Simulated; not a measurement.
# Dielectric response of AlAs (110) films, part 4 of 5

Wanted: ε of zincblende AlAs (110) by finite fields on slabs, and the band edges against the vacuum where run.

Plane-wave DFT, PBE, built-in PAW (set soft_1); PAW set soft_1 (the session's first sound run).

So far, gap on the k-mesh (eV): step 2 (relaxation, 10 atoms, units 5) 0.727; step 11 (the relaxed film, single point, 16 atoms, units 8) 0.934; step 12 (single point, 16 atoms, units 8, field 0.1 V/Å) 0.869; step 13 (single point, 16 atoms, units 8, field -0.1 V/Å) 0.869; step 15 (relaxation, 24 atoms, units 12) 0.925.

**17. Single point on the relaxed film, 24 atoms, units 12**

The next thickness, treated alike, so that differences show the interior and the faces cancel.

input.yaml reads:

```yaml
crystal:
  lattice:
    - [4.00222438, 0.0, 0.0]
    - [0.0, 5.66, 0.0]
    - [0.0, 0.0, 40.0122340983]
  atoms:
    - { symbol: Al, position: [0.5, 0.5670238344, 0.2318485514] }
    - { symbol: As, position: [0.0, 0.7739042078, 0.2134539434] }
    - { symbol: Al, position: [0.0, -0.0156941304, 0.2679257444] }
    - { symbol: As, position: [0.5, 0.2389997764, 0.2712913985] }
    - { symbol: Al, position: [0.5, 0.490274686, 0.322279038] }
    - { symbol: As, position: [0.0, 0.7456544132, 0.3206697807] }
    - { symbol: Al, position: [0.0, -0.0105443842, 0.3720689189] }
    - { symbol: As, position: [0.5, 0.2424869443, 0.3729594036] }
    - { symbol: Al, position: [0.5, 0.490705373, 0.4237762774] }
    - { symbol: As, position: [0.0, 0.7435467249, 0.4232948465] }
    - { symbol: Al, position: [0.0, -0.009606058, 0.4743311663] }
    - { symbol: As, position: [0.5, 0.243248271, 0.4746769678] }
    - { symbol: Al, position: [0.5, 0.4903939519, 0.5256688338] }
    - { symbol: As, position: [0.0, 0.7432482811, 0.5253230248] }
    - { symbol: Al, position: [0.0, -0.0092945967, 0.5762237232] }
    - { symbol: As, position: [0.5, 0.243546756, 0.5767051477] }
    - { symbol: Al, position: [0.5, 0.4894556648, 0.627931083] }
    - { symbol: As, position: [0.0, 0.7424869943, 0.6270405934] }
    - { symbol: Al, position: [0.0, -0.0097252454, 0.6777209641] }
    - { symbol: As, position: [0.5, 0.2456544818, 0.679330219] }
    - { symbol: Al, position: [0.5, 0.4843059548, 0.7320742599] }
    - { symbol: As, position: [0.0, 0.7389998629, 0.7287086017] }
    - { symbol: Al, position: [0.0, 0.0670239298, 0.7681514522] }
    - { symbol: As, position: [0.5, 0.2739043064, 0.7865460603] }
kpoints:
  mp_grid: { grid: [8, 6, 1] }
hamiltonian:
  xc: pbe
  pseudopotentials: { kind: paw, paw: { folder: soft_1 } }
scf:
  occupations: { method: fixed }
  convergence: { dr2_threshold: 1.0e-09 }
efield:
  axis: 3
  dipole_correction: true
  ramp_position: 0.97
  ramp_width: 0.06
output:
  eigenvalues: true
  dos: { projected: true, e_range: [-7, 7] }
  write_potential: true
  write_density: true
  volumetric_format: npy
checkpoint:
  write: end12.run
  compress: false
  write_wavefunctions: false
```

Launch:

```sh
$ dft run input.yaml --threads 4 --pin off --max-ram 8192MiB --backend cpu --events-out ev --progress --plain --runs-dir out
```

Numbers of over 12 decimals in the logs are rounded to 6 here.

The log of the run:

```text
[...]
Crystal: 24 atoms, lattice volume = 906.381 Å³
Basis set: ecut = 420 eV, 17815 PW (Γ)
Bands: 132, of which v1, the nominal top of the filled ones, is band 108 counted from 1 (107 counted from 0)
Symmetry: 2 space group operations
k-points: 20 of 48 (time reversal used)
[...]
k-point 0: bands = [... 104 lower, 1.5018, 1.5137, 1.6043, 1.6374, 3.1008, 3.3222, 3.4747, 3.5714, ... 20 higher]
  k-point 1: bands = [... 104 lower, 1.3548, 1.3576, 1.4065, 1.4127, 3.2322, 3.4473, 3.7242, 3.9283, ... 20 higher]
  k-point 2: bands = [... 104 lower, 1.0084, 1.0127, 1.1214, 1.1539, 3.5448, 3.6820, 3.9406, 3.9582, ... 20 higher]
  k-point 19: bands = [... 104 lower, 0.7138, 0.7138, 1.0197, 1.0197, 3.3714, 3.3714, 4.0223, 4.0223, ... 20 higher]
[key lines of the parts left out:]
SCF converged after 14 iterations
Free energy (F): -64733.406944 eV
Fermi energy:    1.637395 eV
Dipole field:    D = 0.000001 V/Å  (p = 0.000003 e·Å, saw-weighted, corrected)
Work function:   Φ+ = 5.2139 eV   Φ− = 5.2139 eV
```

The job ended after 62 s (4 threads of AMD EPYC 9R14 (Zen 4), shared host; peak memory 4 GiB).

Running mean over 2.001 Å of the planar mean; the ramp of the sawtooth is left out. Electron's electrostatic potential energy less the highest filled level against z:

```
z (Å)  electron's electrostatic potential energy less the highest filled level (eV)
  5.0                                                                          5.21
  7.5                                                                          3.22
 10.0                                                                         -1.55
 12.5                                                                        -0.931
 15.0                                                                         -1.05
 17.5                                                                         -1.01
 20.0                                                                         -1.02
 22.5                                                                         -1.01
 25.0                                                                         -1.05
 27.5                                                                        -0.934
 30.0                                                                         -1.55
 32.5                                                                          3.19
 35.0                                                                          5.21
```

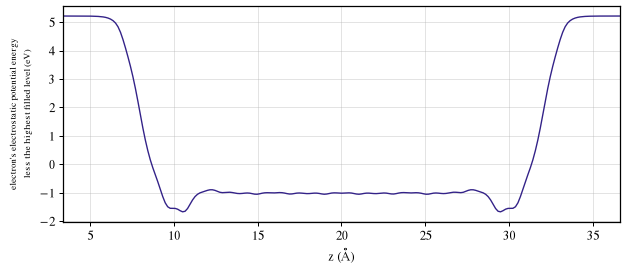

Electron's electrostatic potential energy less the highest filled level, plotted against z.

The gap is 0.93 eV, with the valence edge 5.21 eV and the conduction edge 4.29 eV under the upper vacuum level.

**18. Atoms held, 24 atoms, units 12, field 0.1 V/Å**

input.yaml, as its differences from that of step 17:

```diff
@@ -37,3 +37,3 @@
   occupations: { method: fixed }
-  convergence: { dr2_threshold: 1.0e-09 }
+  convergence: { dr2_threshold: 1.0e-10 }
 efield:
@@ -43,5 +43,4 @@
   ramp_width: 0.06
+  amplitude: 0.1
 output:
-  eigenvalues: true
-  dos: { projected: true, e_range: [-7, 7] }
   write_potential: true
@@ -49,5 +48 @@
   volumetric_format: npy
-checkpoint:
-  write: end12.run
-  compress: false
-  write_wavefunctions: false
```

The log of the run:

```text
[...]
Crystal: 24 atoms, lattice volume = 906.381 Å³
Basis set: ecut = 420 eV, 17815 PW (Γ)
Bands: 132, of which v1, the nominal top of the filled ones, is band 108 counted from 1 (107 counted from 0)
Symmetry: 2 space group operations
k-points: 20 of 48 (time reversal used)
[...]
k-point 0: bands = [... 104 lower, 1.5024, 1.5145, 1.5854, 1.6843, 3.0823, 3.3210, 3.4513, 3.5905, ... 20 higher]
  k-point 1: bands = [... 104 lower, 1.3342, 1.3867, 1.3900, 1.4814, 3.2114, 3.4546, 3.7178, 3.8640, ... 20 higher]
  k-point 2: bands = [... 104 lower, 1.0100, 1.0588, 1.1026, 1.2233, 3.5058, 3.7118, 3.9126, 3.9421, ... 20 higher]
  k-point 19: bands = [... 104 lower, 0.6913, 0.7645, 0.9257, 1.1159, 3.2820, 3.4552, 4.0055, 4.0356, ... 20 higher]
[key lines of the parts left out:]
SCF converged after 15 iterations
Free energy (F): -64733.421184 eV
Fermi energy:    1.684303 eV
Dipole field:    D = 0.056859 V/Å  (p = 0.284805 e·Å, saw-weighted, corrected)
```

The job ended after 60 s (4 threads; peak memory 3.9 GiB).

The dipole is 0.285 e·Å, and the gap on the mesh 0.782 eV.

**19. Atoms held, 24 atoms, units 12, field -0.1 V/Å**

input.yaml, as its differences from that of step 18:

```diff
@@ -43,3 +43,3 @@
   ramp_width: 0.06
-  amplitude: 0.1
+  amplitude: -0.1
 output:
```

The log of the run:

```text
[...]
Crystal: 24 atoms, lattice volume = 906.381 Å³
Basis set: ecut = 420 eV, 17815 PW (Γ)
Bands: 132, of which v1, the nominal top of the filled ones, is band 108 counted from 1 (107 counted from 0)
Symmetry: 2 space group operations
k-points: 20 of 48 (time reversal used)
[...]
k-point 0: bands = [... 104 lower, 1.5024, 1.5145, 1.5854, 1.6843, 3.0823, 3.3210, 3.4513, 3.5905, ... 20 higher]
  k-point 1: bands = [... 104 lower, 1.3342, 1.3867, 1.3900, 1.4814, 3.2114, 3.4546, 3.7178, 3.8640, ... 20 higher]
  k-point 2: bands = [... 104 lower, 1.0100, 1.0588, 1.1026, 1.2233, 3.5058, 3.7118, 3.9126, 3.9421, ... 20 higher]
  k-point 19: bands = [... 104 lower, 0.6913, 0.7645, 0.9257, 1.1159, 3.2820, 3.4552, 4.0054, 4.0356, ... 20 higher]
[key lines of the parts left out:]
SCF converged after 15 iterations
Free energy (F): -64733.421184 eV
Fermi energy:    1.684308 eV
Dipole field:    D = -0.056859 V/Å  (p = -0.284808 e·Å, saw-weighted, corrected)
```

It took 60 s on 4 threads; peak memory 3.9 GiB.

The dipole is -0.285 e·Å, and the gap on the mesh 0.782 eV.

**20. Response with the atoms held, 24 atoms, units 12**

This step: plane-wave DFT, PBE, built-in PAW (set soft_1); response to a field along the normal, atoms held; PAW set soft_1.

Local field over the applied field, running mean. From the potentials at -0.1 and 0.1 V/Å; running mean over 2.001 Å, taken twice. Local field over applied field against z:

```
z (Å)  local field over applied field
  5.0                           0.984
  7.5                           0.528
 10.0                          0.0820
 12.5                          0.0973
 15.0                           0.104
 17.5                           0.104
 20.0                           0.104
 22.5                           0.104
 25.0                           0.104
 27.5                          0.0973
 30.0                          0.0820
 32.5                           0.524
 35.0                           0.984
```

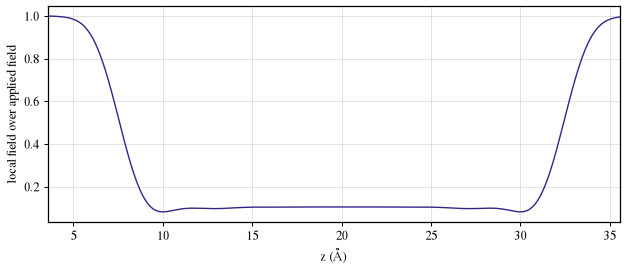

Local field over applied field, plotted against z.

The induced dipole is that of a conductor 22.75 Å thick.

**21. Relaxing in the field, 24 atoms, units 12, field 0.05 V/Å**

This step: plane-wave DFT, PBE, built-in PAW (set soft_1); PAW set soft_1.

The same pair of relaxations in the field for this thickness.

input.yaml, as its differences from that of step 19:

```diff
@@ -43,3 +43,6 @@
   ramp_width: 0.06
-  amplitude: -0.1
+  amplitude: 0.05
+relax:
+  f_tol: 0.0006
+  max_steps: 70
 output:
```

The log of the run:

```text
[...]
Crystal: 24 atoms, lattice volume = 906.381 Å³
Basis set: ecut = 420 eV, 17815 PW (Γ), exchange–correlation on 54×80×540 points (8 copies of the dense FFT grid, shifted against one another)
Bands: 132, of which v1, the nominal top of the filled ones, is band 108 counted from 1 (107 counted from 0)
Symmetry: 2 space group operations
k-points: 20 of 48 (time reversal used)
[...]
- { symbol: Al, position: [0.5, 0.489451, 0.627939] }
    - { symbol: As, position: [0.0, 0.742487, 0.627034] }
    - { symbol: Al, position: [0.0, -0.00968381, 0.677739] }
    - { symbol: As, position: [0.5, 0.245694, 0.679313] }
    - { symbol: Al, position: [0.5, 0.484341, 0.732087] }
    - { symbol: As, position: [0.0, 0.739062, 0.728703] }
    - { symbol: Al, position: [0.0, 0.067100, 0.768173] }
    - { symbol: As, position: [0.5, 0.274029, 0.786540] }
[key lines of the parts left out:]
SCF converged after 8 iterations
Free energy (F): -64733.410281 eV
Fermi energy:    1.649426 eV
Dipole field:    D = 0.028964 V/Å  (p = 0.145080 e·Å, saw-weighted, corrected)
```

Run time: 1.9 min. Hardware: 4 threads; peak memory 3.1 GiB; 7.3 min of CPU time.

Hardly anything moved in the relaxation; the energy changed by under 0.2 meV an atom.

The relaxation took 3 steps and lowered the energy by 6.8e-5 eV; the largest force on the free atoms ends at 1.8e-4 eV/Å.

The dipole is 0.145 e·Å, and the gap on the mesh 0.873 eV.

**22. Field on, atoms free, 24 atoms, units 12, field -0.05 V/Å**

The opposite sign, again from the field-free geometry; the difference of the two cancels what relaxes without a field.

input.yaml, as its differences from that of step 21:

```diff
@@ -43,3 +43,3 @@
   ramp_width: 0.06
-  amplitude: 0.05
+  amplitude: -0.05
 relax:
```

The log of the run:

```text
[...]
Crystal: 24 atoms, lattice volume = 906.381 Å³
Basis set: ecut = 420 eV, 17815 PW (Γ), exchange–correlation on 54×80×540 points (8 copies of the dense FFT grid, shifted against one another)
Bands: 132, of which v1, the nominal top of the filled ones, is band 108 counted from 1 (107 counted from 0)
Symmetry: 2 space group operations
k-points: 20 of 48 (time reversal used)
[...]
- { symbol: Al, position: [0.5, 0.489432, 0.627921] }
    - { symbol: As, position: [0.0, 0.742472, 0.627057] }
    - { symbol: Al, position: [0.0, -0.00973379, 0.677713] }
    - { symbol: As, position: [0.5, 0.245647, 0.679351] }
    - { symbol: Al, position: [0.5, 0.484331, 0.732066] }
    - { symbol: As, position: [0.0, 0.738969, 0.728719] }
    - { symbol: Al, position: [0.0, 0.066977, 0.768132] }
    - { symbol: As, position: [0.5, 0.273790, 0.786556] }
[key lines of the parts left out:]
SCF converged after 8 iterations
Free energy (F): -64733.410281 eV
Fermi energy:    1.649426 eV
Dipole field:    D = -0.028964 V/Å  (p = -0.145080 e·Å, saw-weighted, corrected)
```

Elapsed: 1.8 min, on 4 threads; peak memory 3.1 GiB; 7.3 min of CPU time.

Hardly anything moved in the relaxation; the energy changed by under 0.2 meV an atom.

The relaxation took 3 steps and lowered the energy by 6.8e-5 eV; the largest force on the free atoms ends at 1.8e-4 eV/Å.

The dipole is -0.145 e·Å, and the gap on the mesh 0.873 eV.

**23. Response with the atoms relaxed, 24 atoms, units 12**

This step: plane-wave DFT, PBE, built-in PAW (set soft_1); response to a field along the normal, atoms relaxed; PAW set soft_1.

This step gave:

```
equivalent conductor thickness p/(ε₀AE) : 23.18 Å
inner field over outer field            : 0.08627
local ε in the middle                   : 11.59
```

Local field over the applied field, running mean. From the potentials at -0.05 and 0.05 V/Å; running mean over 2.001 Å, taken twice. Local field over applied field against z:

```
z (Å)  local field over applied field
  5.0                           0.984
  7.5                           0.539
 10.0                          0.0371
 12.5                          0.0880
 15.0                          0.0851
 17.5                          0.0842
 20.0                          0.0870
 22.5                          0.0842
 25.0                          0.0851
 27.5                          0.0877
 30.0                          0.0374
 32.5                           0.535
 35.0                           0.984
```

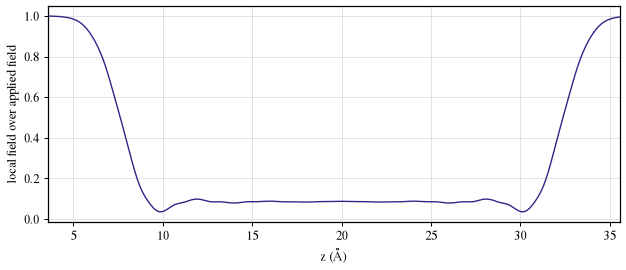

Local field over applied field, plotted against z.

The induced dipole is that of a conductor 23.18 Å thick.

**24. Electronic ε from the series**

This step: plane-wave DFT, PBE, built-in PAW (set soft_1); permittivity from the thickness series, atoms held; PAW set soft_1.

Each added layer adds t(1 − 1/ε) to the dipole term, so the slope against thickness gives ε without a choice of where the film ends.

Numbers from this step:

| Item | Value |
| --- | --- |
| slope | 0.8948 |
| intercept of the fit | 2.231 Å |
| ε of the interior | 9.510 |

Equivalent conductor thickness against distance between the outer atoms:

```
distance between the outer atoms (Å)  equivalent conductor thickness (Å)
                                8.63                                9.96
                               14.77                                15.4
                               22.93                                22.8
```

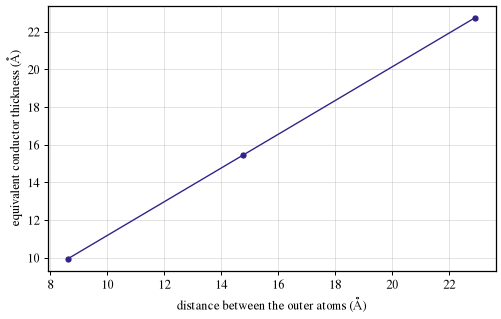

Equivalent conductor thickness, plotted against distance between the outer atoms.

By hand, from the thinnest and the thickest film: slope = (22.751 − 9.955) / (22.931 − 8.631) = 0.895, so ε = 1/(1 − 0.895) = 9.51.

**25. Static ε from the series**

This step: plane-wave DFT, PBE, built-in PAW (set soft_1); permittivity from the thickness series, atoms relaxed; PAW set soft_1.

The same fit for the relaxed films. The nearer its slope lies to 1, the more ε hangs on small errors.

Numbers from this step:

| Quantity | Value |
| --- | --- |
| slope | 0.9133 |
| intercept of the fit | 2.235 Å |
| ε of the interior | 11.54 |

Table of equivalent conductor thickness by distance between the outer atoms:

```
distance between the outer atoms (Å)  equivalent conductor thickness (Å)
                                8.63                                10.1
                               22.93                                23.2
```

By hand, from the thinnest and the thickest film: slope = (23.178 − 10.118) / (22.931 − 8.631) = 0.913, so ε = 1/(1 − 0.913) = 11.5. One nm of such a film has the capacitance of 3.9/11.5 = 0.34 nm of SiO₂ (its equivalent oxide thickness).

**26. The bulk crystal**

This step: plane-wave DFT, PBE, built-in PAW (set soft_1); PAW set soft_1.

System of this step: zincblende AlAs. The structure is cubic, space group F-43m (No. 216). The conventional cell has a = 5.660 Å, b = 5.660 Å, c = 5.660 Å, α = 90.00°, β = 90.00°, γ = 90.00°. Al has 4 As at 2.45 Å nearest. As has 4 Al at 2.45 Å nearest. Farther neighbours are not listed.

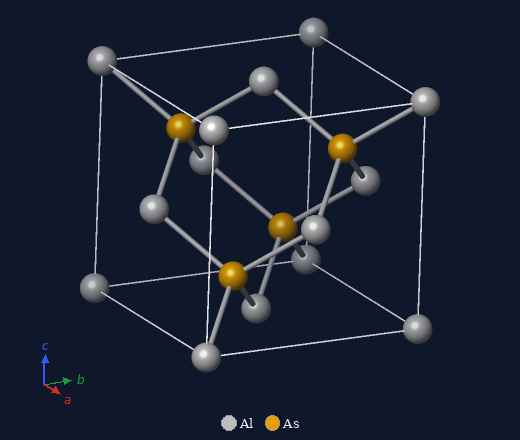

The cell of this step (aluminium light grey, arsenic orange). Bonds to atoms that aren't drawn are left out. Some periodic images of atoms are drawn too.

Band edges are better read in the bulk than in a thin slab, where confinement and surface states shift them. The bulk run gives them against its mean potential.

input.yaml reads:

```yaml
crystal:
  lattice:
    - [0.0, 2.83, 2.83]
    - [2.83, 0.0, 2.83]
    - [2.83, 2.83, 0.0]
  atoms:
    - { symbol: Al, position: [0.0, 0.0, 0.0] }
    - { symbol: As, position: [0.25, 0.25, 0.25] }
kpoints:
  mp_grid: { grid: [10, 10, 10] }
  band_path: { path: [VBM, CBM], npoints: 1 }
hamiltonian:
  xc: pbe
  pseudopotentials: { kind: paw, paw: { folder: soft_1 } }
scf:
  occupations: { method: fixed }
  convergence: { dr2_threshold: 1.0e-09 }
output:
  eigenvalues: true
checkpoint:
  write: bulk.run
  compress: false
  write_wavefunctions: false
```

The log of the run:

```text
[...]
Crystal: 2 atoms, lattice volume = 45.330 Å³
Basis set: ecut = 420 eV, 893 PW (Γ)
Bands: 13, of which v1, the nominal top of the filled ones, is band 9 counted from 1 (8 counted from 0)
Symmetry: 24 space group operations
[...]
k-points: 47 of 1000 (time reversal used)
[...]
SCF iter   1: F=—  HF=-5394.739833 eV  |F-HF|=—  |Δ(HF+E_count)|=         —  Δρ=3.66e-2  dr2=6.77e-1  ethr=3.10e-3  ⟨swp⟩=4.5  Hψ=3124  notcnv=0  defer=70
[...]
SCF iter   8: F=-5394.611076 eV  HF=-5394.611076 eV  |F-HF|=1.82e-11  |Δ(HF+E_count)|=   1.46e-9  Δρ=1.74e-7  dr2=1.23e-11  ethr=5.56e-12  ⟨swp⟩=4.1  Hψ=2475  notcnv=0
SCF 1 converged in 8 iterations: F = -5394.611076 eV  dr2 = 1.23e-11
[...]
SCF converged after 8 iterations
Free energy (F): -5394.611076 eV
[...]
Internal energy: -5394.611076 eV  (E = F + TS)
E sigma→0 (E₀):  -5394.611076 eV
Fermi energy:    6.113460 eV
[...]
--- Band table (eV; the first three rows and the last of 47) ---
  k-point 0: bands = [... 5 lower, -5.7504, 6.1135, 6.1135, 6.1135, 8.1734, 10.4186, 10.4186, 10.4186]
  k-point 1: bands = [... 5 lower, -5.6522, 5.0834, 6.0066, 6.0066, 8.8103, 10.6098, 10.6098, 10.6219]
  k-point 2: bands = [... 5 lower, -5.3707, 3.4936, 5.7655, 5.7655, 8.8870, 10.9564, 10.9564, 11.8026]
  k-point 46: bands = [... 5 lower, -3.7589, 0.9953, 3.0374, 3.3499, 9.8666, 10.8826, 12.5022, 13.1543]
```

The job ended after 1.3 s (4 threads; peak memory 0.45 GiB; 3.8 s of CPU time).

Numbers from this step:

* gap on the k-mesh: 1.445 eV
* gap along the path: 1.445 eV
* smallest direct gap along the path: 2.060 eV
* gap, the smaller of path and mesh: 1.445 eV

The gap is 1.45 eV.

(Continued in part 5 of 5.)

[Logs are printed without paths, hosts, clocks, repeated set-up lines and the standing remarks that a program may print on its own settings, such as how far it seeks lower states.]

[Hosts, paths, dates, database ids (printed as entryN), source tags and the programs' standing remarks are cut or masked in the printed files.]

[Maps of the electrostatic potential energy from the program leave out the sawtooth potential of an applied field or a dipole correction, so their vacuum need not be flat; planar profiles and work functions include it.]
